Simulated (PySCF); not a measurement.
**Spin–spin coupling calculation, with input and output: C5H7Cl**

C5H7Cl, computed with PBE0/def2-TZVP indirect spin-spin coupling, non-relativistic, gas phase (PySCF 2.14.0).

The geometry comes from this level: GFN2-xTB. It belongs to a series of runs on one base structure; here: PBE0/def2-TZVP; guess huckel; aux def2-qzvpp-jkfit. Figures and captions count atoms from 1; the log counts them from 0 in places.

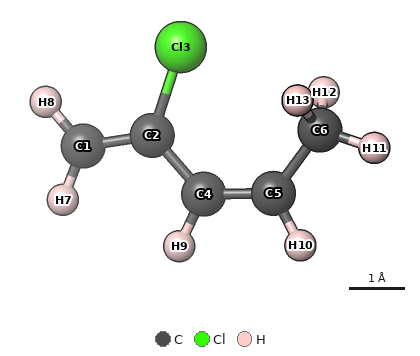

*The structure as given in the input (ball-and-stick view, seen at a tilt; atoms are numbered from 1 in the order of the input).*

Bond lengths as drawn: C–C 1.33 to 1.49 Å, C–Cl 1.74 Å and C–H 1.07 to 1.09 Å.

**Input file**
```
{"job": {"kind": "j", "xc": "PBE0", "basis": "def2-TZVP", "scf": {"guess": "huckel", "aux": "def2-qzvpp-jkfit"}}, "charge": 0, "multiplicity": 1}
C      2.512061     0.135691     0.091781
C      1.212831    -0.139412     0.197558
Cl     0.742730    -1.455344     1.225952
C      0.190342     0.607534    -0.505905
C     -1.138977     0.483032    -0.498551
C     -1.980169    -0.487744     0.260280
H      2.854118     0.941241    -0.533015
H      3.259415    -0.427808     0.619961
H      0.617484     1.385694    -1.126412
H     -1.690103     1.175935    -1.121475
H     -3.034156    -0.313547     0.059505
H     -1.739227    -1.512413    -0.018987
H     -1.810740    -0.392375     1.331580
```

The first line tells a small driver script what to run in PySCF; the rest is the geometry in Å.

Run as:
```bash
OMP_NUM_THREADS=1 python <driver script> task.json out
```

**Log**
```
final grid: 105392 points
cycle   1  E = -648.5974094543  dE =  3.340e+00  |g| = 4.378e+00  |ddm| = 4.165e+00
cycle   2  E = -579.4049364054  dE =  6.919e+01  |g| = 1.313e+01  |ddm| = 1.208e+02
cycle   3  E = -652.4056565402  dE = -7.300e+01  |g| = 2.771e+00  |ddm| = 1.183e+02
cycle   4  E = -654.1901956677  dE = -1.785e+00  |g| = 1.189e+00  |ddm| = 8.833e+00
cycle   5  E = -654.5248289221  dE = -3.346e-01  |g| = 5.281e-01  |ddm| = 1.604e+00
cycle   6  E = -654.5755046841  dE = -5.068e-02  |g| = 2.622e-01  |ddm| = 5.686e-01
cycle   7  E = -654.5917496822  dE = -1.624e-02  |g| = 4.280e-02  |ddm| = 2.186e-01
cycle   8  E = -654.5920992177  dE = -3.495e-04  |g| = 2.382e-02  |ddm| = 6.081e-02
cycle   9  E = -654.5922261277  dE = -1.269e-04  |g| = 7.553e-03  |ddm| = 1.961e-02
cycle  10  E = -654.5922365458  dE = -1.042e-05  |g| = 4.065e-03  |ddm| = 9.984e-03
cycle  11  E = -654.5922411428  dE = -4.597e-06  |g| = 6.076e-04  |ddm| = 4.002e-03
cycle  12  E = -654.5922412294  dE = -8.661e-08  |g| = 1.301e-04  |ddm| = 6.239e-04
cycle  13  E = -654.5922412334  dE = -4.026e-09  |g| = 2.910e-05  |ddm| = 1.605e-04
cycle  14  E = -654.5922412336  dE = -2.149e-10  |g| = 9.913e-06  |ddm| = 5.230e-05
converged SCF energy = -654.5922412336

Indirect spin-spin couplings (Hz)
  i      j    bonds     total        FC       PSO       DSO        SD
  0 C    1 C    1     85.234    93.135    -8.123     0.222         -
  0 C    3 C    2      5.264     5.308    -0.025    -0.020         -
  0 C    4 C    3      6.525     5.938     0.671    -0.084         -
  0 C    5 C    4     -0.878    -0.816     0.004    -0.065         -
  0 C    6 H    1    150.616   149.391     0.537     0.688         -
  0 C    7 H    1    154.992   153.807     0.482     0.703         -
  0 C    8 H    3      3.774     4.017    -0.308     0.065         -
  0 C    9 H    4     -1.194    -1.270     0.389    -0.313         -
  0 C   10 H    5      0.187     0.256     0.237    -0.306         -
  0 C   11 H    5      2.446     2.489     0.192    -0.236         -
  0 C   12 H    5      2.356     2.398     0.186    -0.228         -
  1 C    3 C    1     64.533    67.050    -2.814     0.297         -
  1 C    4 C    2     -3.317    -3.380     0.066    -0.003         -
  1 C    5 C    3      4.352     4.371    -0.034     0.015         -
  1 C    6 H    2      4.576     6.194    -1.298    -0.321         -
  1 C    7 H    2     -7.674    -6.170    -1.176    -0.327         -
  1 C    8 H    2     10.598    11.021    -0.404    -0.019         -
  1 C    9 H    3     15.165    15.267     0.273    -0.375         -
  1 C   10 H    4     -0.537    -0.474     0.218    -0.280         -
  1 C   11 H    4     -4.380    -4.356    -0.106     0.082         -
  1 C   12 H    4     -4.230    -4.211    -0.116     0.097         -
  3 C    4 C    1     77.723    86.232    -8.715     0.206         -
  3 C    5 C    2     -2.076    -1.605    -0.438    -0.033         -
  3 C    6 H    3      6.722     6.784    -0.142     0.080         -
  3 C    7 H    3     10.843    10.999     0.300    -0.456         -
  3 C    8 H    1    147.938   146.422     0.529     0.988         -
  3 C    9 H    2     -0.616     0.962    -1.243    -0.335         -
  3 C   10 H    3      7.589     7.744     0.292    -0.448         -
  3 C   11 H    3      5.525     5.726    -0.130    -0.071         -
  3 C   12 H    3      5.499     5.703    -0.142    -0.061         -
  4 C    5 C    1     39.638    40.557    -1.111     0.193         -
  4 C    6 H    4     -1.087    -1.184     0.342    -0.245         -
  4 C    7 H    4      0.231     0.227     0.364    -0.360         -
  4 C    8 H    2     -2.378    -0.743    -1.271    -0.364         -
  4 C    9 H    1    147.980   146.804     0.337     0.839         -
  4 C   10 H    2     -5.960    -5.617    -0.174    -0.169         -
  4 C   11 H    2     -8.924    -8.919     0.104    -0.109         -
  4 C   12 H    2     -8.845    -8.828     0.091    -0.108         -
  5 C    6 H    5      0.591     0.648     0.182    -0.239         -
  5 C    7 H    5      0.637     0.720     0.177    -0.260         -
  5 C    8 H    3      8.837     9.078     0.224    -0.465         -
  5 C    9 H    2      2.005     2.211     0.084    -0.290         -
  5 C   10 H    1    118.105   116.004     1.446     0.655         -
  5 C   11 H    1    121.804   119.743     1.311     0.749         -
  5 C   12 H    1    121.819   119.761     1.307     0.751         -
  6 H    7 H    2     -3.216    -2.929     3.102    -3.389         -
  6 H    8 H    4     -0.417    -0.795    -1.392     1.770         -
  6 H    9 H    5      1.262     1.357     0.621    -0.717         -
  6 H   10 H    6     -0.298    -0.093     0.786    -0.991         -
  6 H   11 H    6     -2.206    -1.994     0.713    -0.925         -
  6 H   12 H    6     -2.141    -1.933     0.697    -0.905         -
  7 H    8 H    4     -0.597    -0.178     1.230    -1.650         -
  7 H    9 H    5      1.553     1.822     1.087    -1.356         -
  7 H   10 H    6     -0.339    -0.073     0.863    -1.129         -
  7 H   11 H    6     -2.446    -2.189     0.650    -0.907         -
  7 H   12 H    6     -2.379    -2.127     0.634    -0.886         -
  8 H    9 H    3     10.694    10.846    -0.126    -0.026         -
  8 H   10 H    4     -0.368    -0.044     1.258    -1.582         -
  8 H   11 H    4     -4.073    -3.696     1.203    -1.579         -
  8 H   12 H    4     -3.960    -3.582     1.201    -1.578         -
  9 H   10 H    3      9.642     9.508    -0.022     0.156         -
  9 H   11 H    3      6.049     6.483     1.678    -2.112         -
  9 H   12 H    3      6.236     6.681     1.702    -2.147         -
 10 H   11 H    2    -12.764   -12.619     2.370    -2.515         -
 10 H   12 H    2    -12.554   -12.409     2.368    -2.514         -
 11 H   12 H    2    -20.533   -20.522     2.080    -2.091         -
```

**Key numbers**

| quantity | value |
| --- | --- |
| outcome | converged |
| total energy | −654.592241 hartree |
| HOMO | −6.65 eV |
| LUMO | −1.08 eV |
| dipole moment | 1.20 D |
| hardware | 1 CPU thread, shared host |
| wall time | 34 s |
| peak memory | 0.89 GiB |

**Notes**

Settings chosen away from the usual ones: PBE0/def2-TZVP; guess huckel; aux def2-qzvpp-jkfit.

Hardware used: one thread of Arm Neoverse V1. The machine was shared with other jobs.
